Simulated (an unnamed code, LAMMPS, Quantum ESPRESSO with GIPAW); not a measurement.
# What 31P NMR sees in a model phosphate glass

The model is a phosphate glass of 29 atoms, P6Ba2Sr2O19, relaxed by DFT.

```xyz
29
Lattice="7.9470 0.4941 -0.3035 0.4941 8.1643 0.0837 -0.3035 0.0837 6.9679" Properties=species:S:1:pos:R:3 pbc="T T T"
P     6.4188    6.1320    3.8544
P     3.7796    4.0300    0.7621
P     7.3368    2.6846    6.1166
P     1.0938    7.1904    4.4453
P     4.6584    8.3297    2.7238
P     6.3109    5.2766   -0.2661
Ba    2.5292    3.5804    4.0377
Ba    4.1842    0.5715    6.3429
Sr    1.3603    7.0184    1.2482
Sr    6.7300    2.5611    2.7516
O     5.4558    0.6304    1.9713
O     4.8290    5.2974    0.2508
O     6.1457    2.1406    5.3217
O     5.0707    6.8765    3.5031
O     3.6628    1.0353    3.7858
O     1.6655    7.4597    5.8153
O     6.6830    4.0133    7.0845
O     6.9999    6.5399    0.1188
O     2.4807    4.7433    1.0529
O     1.6902    6.0031    3.6971
O     0.8950    8.3795    3.5156
O     0.4161    2.8105    5.4874
O     4.4397    3.4607    2.0190
O     3.6212    7.9430    1.6849
O     0.1128    1.2758    0.6525
O     7.3904    7.1930    4.4524
O     6.9580    5.1826    2.8489
O     5.8484    5.2579    5.0961
O     3.4746    3.1637    6.5275
```

Atoms are numbered through the whole cell, in this order.

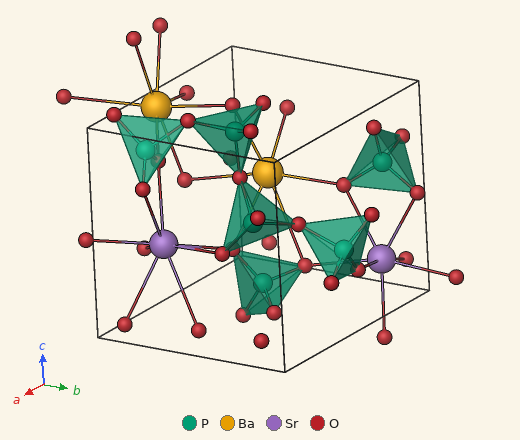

The relaxed model (phosphorus teal, barium orange, strontium purple, oxygen red). Bonds to atoms that aren't drawn are left out. Some periodic images of atoms are drawn too.

```
atom  surroundings   further  mean bond (Å)  bridge angle (°)
  P1            Q3  next 3 P          1.561               135
  P2            Q1  next 1 P          1.574               132
  P3            Q1  next 1 P          1.585               133
  P4            Q1  next 1 P          1.576               135
  P5            Q1  next 1 P          1.567               135
  P6            Q3  next 3 P          1.558               133
```

Q: Estimate the NMR parameters of these atoms (PBE; GIPAW shieldings, PAW field gradients).

To turn shieldings into shifts, lines fitted to measured solids are used. 31P: δ = (280.8 − σ) / 1.327, zero at 85 % H3PO4, fitted to 6 measured sites in AlPO4, BPO4, CaHPO4·2H2O, GaPO4, Li3PO4 and NH4H2PO4, with a scatter of 0.93 ppm (standard error over the points kept). Those crystals were relaxed in atoms and cell by the unnamed code on the PAW set used for this model (soft_1). The σ that goes into the line is σ_iso plus the shape term of a spherical sample, 8.2 ppm here. Of the shifts, some of 31P (fitted from -29.55 to 10.8 ppm) lie beyond the fitted range, where the error can exceed the scatter.

σ_iso holds no macroscopic shape term. These nuclei have spin ½ and no quadrupolar coupling.

```
atom  σ_iso (ppm)  span (ppm)  δ_iso (ppm)
  P1        316.0       228.0        -32.8
  P2        286.0       181.6        -10.2
  P3        274.5       185.7         -1.5
  P4        284.5       198.2         -9.0
  P5        290.5       164.7        -13.6
  P6        312.6       209.3        -30.2
```

The mean 31P shift falls with the number of bridging anions, by 11 ppm per bridge from Q1 to Q3, the order on which Qn assignments rest, though with so few atoms angles weigh in as well. The shares of structural units belong to this one small cell, cooled at 10 K/ps, and are not those of a real glass. Spin-orbit coupling is missing, which matters for the heavy atoms and their light neighbours. The k mesh (2×2×2, shifted) is coarse and was not converged for this cell. The reference line of 31P has a scatter of 0.93 ppm.

Measured cost of this study's runs, whether or not they are used above (PBE, Ba2Sr2P6O19, 29 atoms, k-mesh 2×2×2), on shared hosts:

| program | run | cutoff | hardware | wall time |
| --- | --- | --- | --- | --- |
| unnamed code | SCF and fields at the nuclei | 420 eV | 4 threads of Arm Neoverse V1 | 17 s |

Each time is that of one step. Some steps read the files of earlier runs, which need not all be listed here.

[Logs are printed without paths, hosts, clocks, repeated set-up lines and the standing remarks that a program may print on its own settings, such as how far it seeks lower states.]

[Hosts, paths, dates, database ids (printed as entryN), source tags and the programs' standing remarks are cut or masked in the printed files.]

[Where a shifted k mesh is named, it is that of the shielding runs; field gradients and relaxations by the unnamed code can have run on the unshifted mesh.]

[This study's Quantum ESPRESSO runs used a patched development version (8.0dev).]
